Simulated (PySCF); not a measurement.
# C6H14OSi2 (SMILES [SiH3]CC[SiH2]O[C@]12C[C@H]1C2): what the fields show

| atom | x (Å) | y (Å) | z (Å) |
| --- | --- | --- | --- |
| Si | -4.4442 | 0.1157 | 0.6467 |
| C | -2.7714 | -0.7254 | 0.3193 |
| C | -1.6195 | 0.2705 | 0.2062 |
| Si | 0.0211 | -0.6106 | -0.1155 |
| O | 1.0864 | 0.6169 | -0.2232 |
| C | 2.4241 | 0.5645 | -0.3693 |
| C | 3.3117 | -0.3687 | -1.1236 |
| C | 3.5398 | -0.1243 | 0.3413 |
| C | 3.4956 | 1.3775 | 0.2751 |
| H | -4.3728 | 0.8714 | 1.9000 |
| H | -5.4929 | -0.9021 | 0.7451 |
| H | -4.7544 | 1.0354 | -0.4508 |
| H | -2.5503 | -1.4356 | 1.1182 |
| H | -2.8246 | -1.3150 | -0.5978 |
| H | -1.5628 | 0.8592 | 1.1237 |
| H | -1.8321 | 0.9790 | -0.5964 |
| H | -0.0055 | -1.3822 | -1.3644 |
| H | 0.3859 | -1.5249 | 0.9756 |
| H | 2.8857 | -1.3223 | -1.4092 |
| H | 4.0181 | 0.0327 | -1.8431 |
| H | 3.6111 | -0.7950 | 1.1683 |
| H | 4.2124 | 1.8998 | -0.3507 |
| H | 3.2339 | 1.9104 | 1.1804 |

Geometry: GFN2-xTB.

The calculation used PySCF 2.14.0, PBE0/pcSseg-1, SCF density, gas phase, non-relativistic.

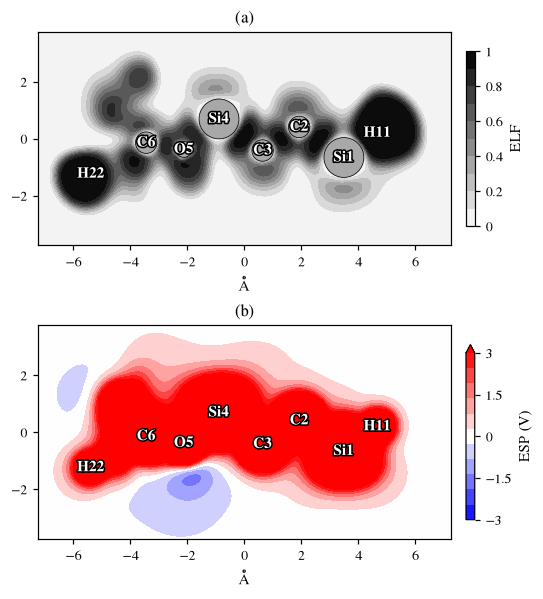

Figure 1. (a) ELF; (b) electrostatic potential on the plane of atoms C2, C3 and Si4. Grey discs cover the atomic cores in the ELF map.

Q: Interpret the plot.

A:
- Atoms in the plane: Si, C, O and H.
- C–O (1.35 Å): the ELF peaks at about 0.90 between the atoms (a shared but strongly polarised pair).
- Si–O (1.63 Å): the ELF peaks at about 0.85 between the atoms: a polar covalent bond.
- C–Si (1.89 Å): the ELF peaks at about 0.95 between the atoms, as expected for localised, covalent bonding.
- Si–H (1.46 Å): the ELF climbs to about 1 towards the hydrogen, as it does in any bond to H.
- The ELF also peaks beside O5, away from the bonds: lone-pair regions.
- In this plane, outside the dense part of the molecule, the potential is most negative (−1.6 V) near O5.

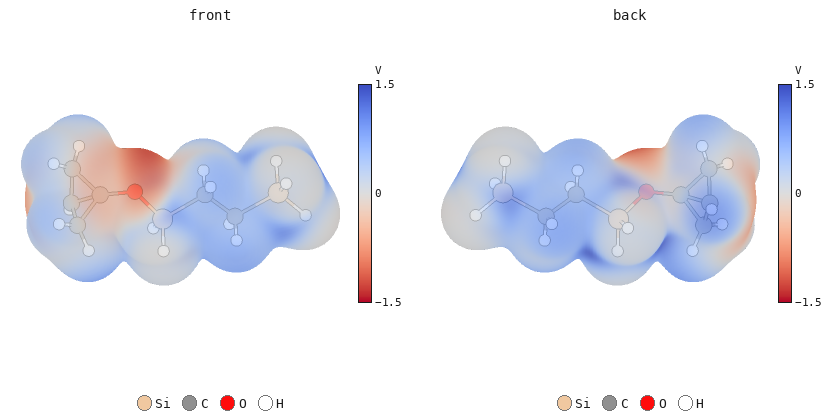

Figure 2. The electrostatic potential painted on the density surface at 0.002 e/bohr³, seen from the front and from behind; red is negative and blue positive.

Q: Where is the surface potential most negative and most positive?

A: The most negative region (about −1.2 V) lies over O5, the most positive (about +1.2 V) over Si4. O5 is a likely acceptor of a hydrogen bond.

Q: What dipole moment does the calculation give?

A: Its dipole moment is 0.92 D.

The PBE0/pcSseg-1 NMR shielding run behind this (23 atoms in its input) needed 55 s of wall time on one thread of Arm Neoverse V2, with a peak memory of 1.1 GiB. The host was shared with other jobs.
